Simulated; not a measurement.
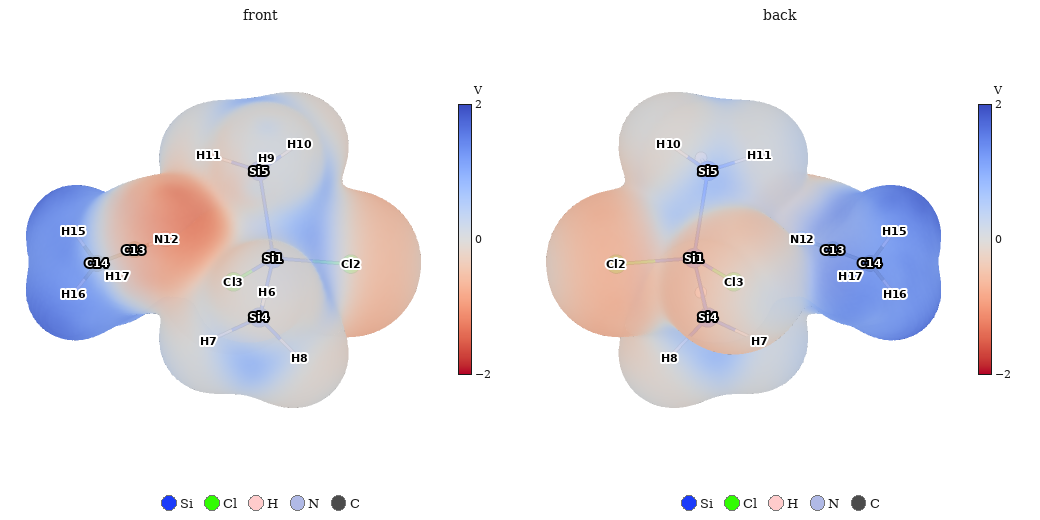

Figure 1: C2H9Cl2NSi3. The molecular electrostatic potential painted on the density surface at 0.002 e/bohr³, seen from the front and from behind; the colour scale runs from red (negative) to blue (positive).

At this geometry the atoms fall into two loosely joined parts.

Computed with DFT PBE, Gaussian basis def2-SVP.

```xyz
17

Si   -1.1797   -0.2827   -1.5275
Cl   -0.5518   -0.5951    0.4587
Cl   -0.6078   -1.9892   -2.6432
Si   -3.5389   -0.2207   -1.4090
Si    0.0905    1.5636   -2.2769
H    -3.9927    1.1970   -1.1952
H    -4.1935   -0.7952   -2.6315
H    -3.9350   -1.0467   -0.2134
H    -0.6612    2.8356   -1.9968
H     1.3676    1.5641   -1.4784
H     0.4326    1.4747   -3.7357
N    -2.4115    0.9030   -4.2509
C    -2.2278    0.1149   -5.0978
C    -1.9765   -0.8944   -6.1139
H    -1.3421   -0.4837   -6.9240
H    -2.9287   -1.2532   -6.5522
H    -1.4510   -1.7507   -5.6440
```

Question: Where is the surface potential most negative and most positive?

Answer: The most negative region (about −1.2 V) lies over N12, the most positive (about +1.6 V) over H15 and H16. N12 is a likely acceptor of a hydrogen bond.

Run time: the PBE relaxation behind this (17 atoms in its input) needed 2 min (wall time) on 4 threads of Intel Xeon Platinum 8259CL (Skylake/Cascade Lake), with a peak memory of 0.31 GiB. The host was shared, so the time is rough. The program was a development build.
